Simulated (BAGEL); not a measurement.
# CuSiNH6 (Cu(NH3)(SiH3)): B3LYP/6-31G(d) (density fitting with qzvpp-jkfit, spherical functions)

Aim: the energy change on altering one bond length of CuSiNH6 (Cu(NH3)(SiH3)) at B3LYP/6-31G* (density fitting with qzvpp-jkfit, spherical functions), from 2 runs. 

The results are computed with BAGEL 1.2.2.

9 further runs of the same task are left out: 2 for a known fault of the program, 5 that didn't finish, 2 set aside as unsound or not needed.

## 1. The system as given

The species is CuSiNH6 (9 atoms), meant as a singlet with charge 0. As SMILES, `[NH3]->[Cu][SiH3]`. The shape comes from GFN2-xTB, which is rough for such elements, and wasn't checked as a minimum.

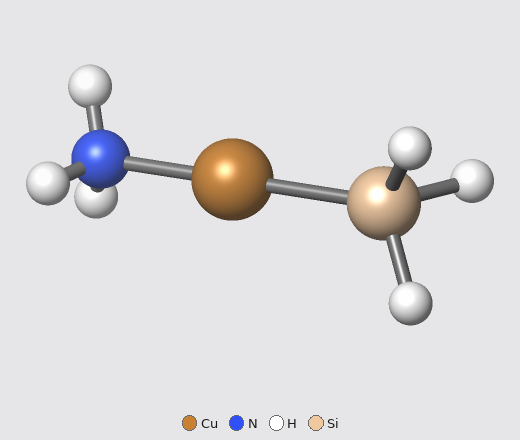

Viewed from a chosen angle; copper orange, nitrogen blue, hydrogen white, silicon light orange.

## 2. The energy at B3LYP/6-31G(d) (density fitting with qzvpp-jkfit, spherical functions)

input.json reads:

```json
{ "bagel": [

{
  "title": "molecule",
  "basis": "6-31gs.json",
  "df_basis": "qzvpp-jkfit",
  "angstrom": true,
  "geometry": [
    { "atom": "Cu", "xyz": [    0.004000,   -0.000870,    0.254350 ] },
    { "atom": "N", "xyz": [   -0.000190,   -0.015400,    2.252340 ] },
    { "atom": "H", "xyz": [   -0.944300,   -0.192590,    2.593120 ] },
    { "atom": "H", "xyz": [    0.319430,    0.885810,    2.606190 ] },
    { "atom": "H", "xyz": [    0.621400,   -0.748020,    2.593260 ] },
    { "atom": "Si", "xyz": [    0.001400,    0.015140,   -2.040590 ] },
    { "atom": "H", "xyz": [    1.256790,    0.372290,   -2.753950 ] },
    { "atom": "H", "xyz": [   -0.935020,    0.930500,   -2.747270 ] },
    { "atom": "H", "xyz": [   -0.323500,   -1.246870,   -2.757450 ] }
  ]
},
{
  "title": "ks",
  "xc_func": "b3lyp"
},
{
  "title": "print",
  "file": "orbitals.molden",
  "orbitals": true
}

]}
```

The basis set 6-31G* is read from a file made from the Basis Set Exchange's data (not shown).

On the command line:

```console
$ BAGEL_NUM_THREADS=1 BAGEL input.json > input.out
```

What it wrote:

```text
* using 1 threads per process

  ===============================================================
  ===============================================================

  *** Geometry ***

  { "atom" : "Cu", "xyz" : [      0.007559,     -0.001644,      0.480652 ] },
  { "atom" : "N", "xyz" : [     -0.000359,     -0.029102,      4.256306 ] },
  { "atom" : "H", "xyz" : [     -1.784468,     -0.363942,      4.900287 ] },
  { "atom" : "H", "xyz" : [      0.603635,      1.673938,      4.924985 ] },
  { "atom" : "H", "xyz" : [      1.174276,     -1.413553,      4.900551 ] },
  { "atom" : "Si", "xyz" : [      0.002646,      0.028610,     -3.856156 ] },
  { "atom" : "H", "xyz" : [      2.374989,      0.703526,     -5.204211 ] },
  { "atom" : "H", "xyz" : [     -1.766932,      1.758390,     -5.191588 ] },
  { "atom" : "H", "xyz" : [     -0.611326,     -2.356243,     -5.210825 ] },

  Number of auxiliary basis functions:      577

  Since a DF basis is specified, we compute 2- and 3-index integrals:
    o Being stored without compression. Storage requirement is 0.028 GB

  Number of basis functions:       78
  Number of electrons      :       56

    * METHOD: MOLECULE                             0.77

  *** Kohn-Sham DFT ***

    * Removing 14732 points whose weight is below 1.00e-10
    * Grid points: 119422

  === Nuclear Repulsion ===
   226.8760680390

       - DIIS with orbital gradients will be used.

  === KS iteration (b3lyp / 6-31gs.json) ===
      0      -1888.63462478          0.08996813           1.27
      1      -1791.59195282          0.17636419           0.89
      2      -1795.08770898          0.11982767           0.97
      3      -1855.53184347          0.27822039           1.06
      4      -1931.46344732          0.11191458           1.05
      5      -1973.54734601          0.09854512           1.09
      6      -1942.98834145          0.11142880           1.03
      7      -1940.83555740          0.10883342           0.96
      8      -1940.87488771          0.23522042           0.93
      9      -1974.53938495          0.12990072           1.04
     10      -1977.57107809          0.11574094           0.96
     11      -1969.47310687          0.12483252           1.03
     12      -1973.29377029          0.10521553           1.14
     13      -1847.15650496          0.33078072           1.03
     14      -1936.03931651          0.13830863           1.00
     15      -1986.41598154          0.06064208           0.96
     16      -1977.13052607          0.07513076           0.98
     17      -1981.79386487          0.09374679           0.84
     18      -1987.02392380          0.04731811           0.95
     19      -1987.43172887          0.03758079           0.82
     20      -1987.06497620          0.05206866           0.86
     21      -1988.10684438          0.00347296           0.97
     22      -1988.11370881          0.00171682           0.99
     23      -1988.11543894          0.00033317           0.86
     24      -1988.11552197          0.00006613           0.77
     25      -1988.11552480          0.00001683           0.80
     26      -1988.11552500          0.00000326           1.04
     27      -1988.11552501          0.00000226           1.06
     28      -1988.11552501          0.00000079           1.03
     29      -1988.11552501          0.00000024           1.00
     30      -1988.11552501          0.00000004           0.89
     31      -1988.11552501          0.00000005           0.81
     32      -1988.11552501          0.00000001           0.89
    * SCF iteration converged.

    * Permanent dipole moment:
           (    0.000892,     0.024660,    -3.423335) a.u.

    * METHOD: KS                                  33.57

    * METHOD: PRINT                                0.01

  ===============================================================
```

Wall time 35 s (1 thread of Intel Xeon at 2.50GHz (Skylake/Cascade Lake), shared host); peak memory 0.49 GiB.

## 3. The distorted shape

input.json reads:

```json
{ "bagel": [

{
  "title": "molecule",
  "basis": "6-31gs.json",
  "df_basis": "qzvpp-jkfit",
  "angstrom": true,
  "geometry": [
    { "atom": "Cu", "xyz": [      -0.623659,      -0.179435,       0.611010 ] },
    { "atom": "N", "xyz": [      -0.627849,      -0.193965,       2.609000 ] },
    { "atom": "H", "xyz": [      -1.571959,      -0.371155,       2.949780 ] },
    { "atom": "H", "xyz": [      -0.308229,       0.707245,       2.962850 ] },
    { "atom": "H", "xyz": [      -0.006259,      -0.926585,       2.949920 ] },
    { "atom": "Si", "xyz": [      -0.626259,      -0.163425,      -1.683930 ] },
    { "atom": "H", "xyz": [       1.256790,       0.372290,      -2.753950 ] },
    { "atom": "H", "xyz": [      -1.562679,       0.751935,      -2.390610 ] },
    { "atom": "H", "xyz": [      -0.951159,      -1.425435,      -2.400790 ] }
  ]
},

{ "title": "ks", "xc_func": "b3lyp" },

{ "title": "print", "file": "orbitals.molden", "orbitals": true }

]}
```

The basis set 6-31G* is read from a file made from the Basis Set Exchange's data (not shown).

On the command line:

```console
$ BAGEL_NUM_THREADS=1 BAGEL input.json > input.out
```

What it wrote:

```text
* using 1 threads per process

  ===============================================================
  ===============================================================

  *** Geometry ***

  { "atom" : "Cu", "xyz" : [     -1.178545,     -0.339083,      1.154642 ] },
  { "atom" : "N", "xyz" : [     -1.186463,     -0.366541,      4.930295 ] },
  { "atom" : "H", "xyz" : [     -2.970572,     -0.701381,      5.574276 ] },
  { "atom" : "H", "xyz" : [     -0.582468,      1.336499,      5.598975 ] },
  { "atom" : "H", "xyz" : [     -0.011828,     -1.750992,      5.574541 ] },
  { "atom" : "Si", "xyz" : [     -1.183458,     -0.308828,     -3.182167 ] },
  { "atom" : "H", "xyz" : [      2.374989,      0.703526,     -5.204211 ] },
  { "atom" : "H", "xyz" : [     -2.953035,      1.420951,     -4.517598 ] },
  { "atom" : "H", "xyz" : [     -1.797430,     -2.693682,     -4.536836 ] },

  Number of auxiliary basis functions:      577

  Since a DF basis is specified, we compute 2- and 3-index integrals:
    o Being stored without compression. Storage requirement is 0.028 GB

  Number of basis functions:       78
  Number of electrons      :       56

    * METHOD: MOLECULE                             1.19

  *** Kohn-Sham DFT ***

    * Removing 14240 points whose weight is below 1.00e-10
    * Grid points: 119914

  === Nuclear Repulsion ===
   224.2880829646

       - DIIS with orbital gradients will be used.

  === KS iteration (b3lyp / 6-31gs.json) ===
      0      -1888.90453789          0.08925579           1.26
      1      -1791.88429261          0.17535281           1.12
      2      -1796.00944388          0.11517931           1.17
      3      -1821.04560484          0.12705583           1.12
      4      -1961.47382585          0.12024043           1.19
      5      -1978.52897475          0.07808698           1.38
      6      -1986.99784127          0.03234449           1.13
      7      -1987.44913619          0.03559640           1.10
      8      -1980.29717820          0.09514668           0.98
      9      -1985.89354262          0.04873660           1.13
     10      -1987.58597476          0.02935415           0.88
     11      -1975.52116388          0.13645956           0.95
     12      -1987.99425025          0.00990085           1.10
     13      -1988.02684799          0.00582571           1.02
     14      -1988.05064267          0.00217048           1.10
     15      -1988.05439874          0.00016162           1.18
     16      -1988.05441169          0.00004777           1.10
     17      -1988.05441186          0.00005141           1.03
     18      -1988.05441307          0.00001649           1.06
     19      -1988.05441318          0.00000327           1.09
     20      -1988.05441318          0.00000213           1.26
     21      -1988.05441318          0.00000049           1.16
     22      -1988.05441318          0.00000015           1.07
     23      -1988.05441318          0.00000008           1.19
     24      -1988.05441318          0.00000004           1.21
     25      -1988.05441318          0.00000002           1.09
     26      -1988.05441318          0.00000000           0.92
    * SCF iteration converged.

    * Permanent dipole moment:
           (    0.538399,     0.178232,    -3.833096) a.u.

    * METHOD: KS                                  32.08

    * METHOD: PRINT                                0.02

  ===============================================================
```

Run time: 34 s. Hardware: 1 thread of Intel Xeon at 2.50GHz (Skylake/Cascade Lake), shared host; peak memory 0.48 GiB.

## 4. Results

At B3LYP/6-31G* (density fitting with qzvpp-jkfit, spherical functions):

| quantity | value |
| --- | --- |
| first shape: total energy | -1988.11553 Eh |
| first shape: dipole moment | 8.70 D |
| first shape: HOMO energy | -5.05 eV |
| first shape: LUMO energy | -0.55 eV |
| first shape: HOMO–LUMO gap | 4.50 eV |
| distorted shape: total energy | -1988.05441 Eh |
| distorted shape: dipole moment | 9.85 D |
| distorted shape: HOMO energy | -5.37 eV |
| distorted shape: LUMO energy | -0.84 eV |
| distorted shape: HOMO–LUMO gap | 4.54 eV |
| energy change with the Si6–H7 bond stretched from 1.487 to 2.231 Å | 1.663 eV |

What this shows: With the Si6–H7 bond stretched from 1.487 to 2.231 Å the energy rises by 1.66 eV (160 kJ/mol). The first shape isn't relaxed at this level, so the change isn't measured from a minimum.
